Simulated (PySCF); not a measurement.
```xyz
16

C     2.4574   -0.3950   -0.2900
O     1.0795   -0.6617   -0.4252
C     0.2752    0.1511    0.3871
C     0.0526    1.6344   -0.0530
O     0.7816    2.5686   -0.2321
C    -1.3714    1.3338   -0.2190
C    -1.2119    0.0315    0.0944
C    -2.0636   -1.1661    0.1298
H     2.6984    0.6248   -0.6023
H     2.7830   -0.5366    0.7477
H     2.9689   -1.1074   -0.9341
H     0.5526    0.0424    1.4478
H    -2.2205    1.9319   -0.4950
H    -1.6158   -1.9364   -0.4977
H    -2.1032   -1.5597    1.1458
H    -3.0705   -0.9468   -0.2157
```

Geometry: GFN2-xTB.

Computed with PySCF, PBE0/def2-SVPD, SCF density, gas phase.

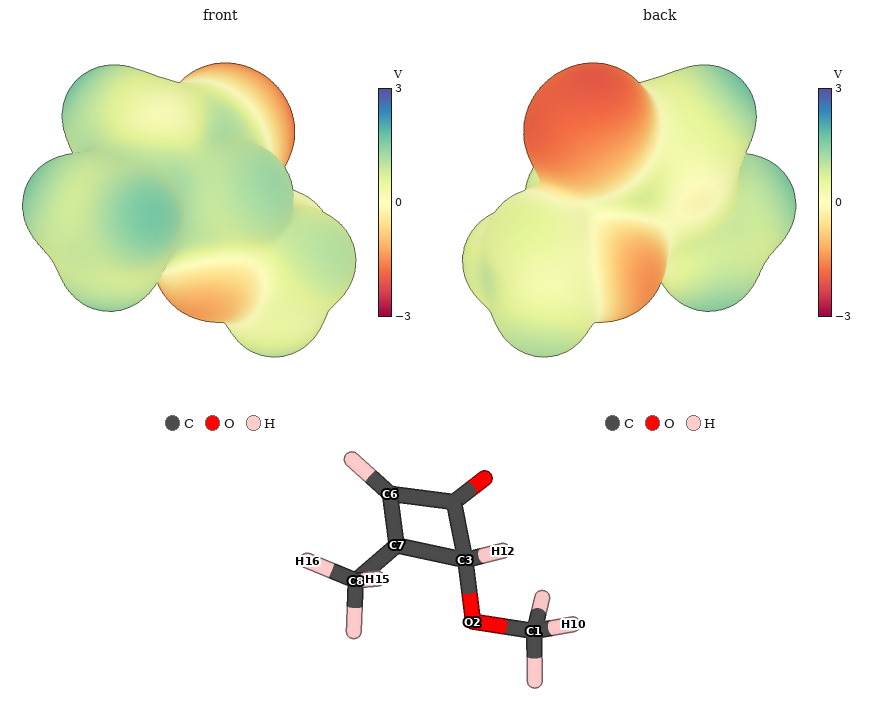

C$_{6}$H$_{8}$O$_{2}$. The electrostatic potential painted on the density surface at 0.004 e/bohr³, seen from the front and from behind; the colour scale runs from red (negative) to blue (positive). The bare structure is drawn below in the same view.

### Describe the electrostatic potential map.

The most negative region (about −2.0 V) lies over O5, the most positive (about +1.6 V) over H13 and H15. O5 is a likely acceptor of a hydrogen bond.

### What dipole moment does the calculation give?

Its dipole moment is 3.54 D.

Time and hardware: the TDDFT PBE0/def2-SVPD run behind this (16 atoms in its input) needed 36 s on one thread of Arm Neoverse V2, with a peak memory of 0.89 GiB. The host was shared with other jobs, which can slow a run.
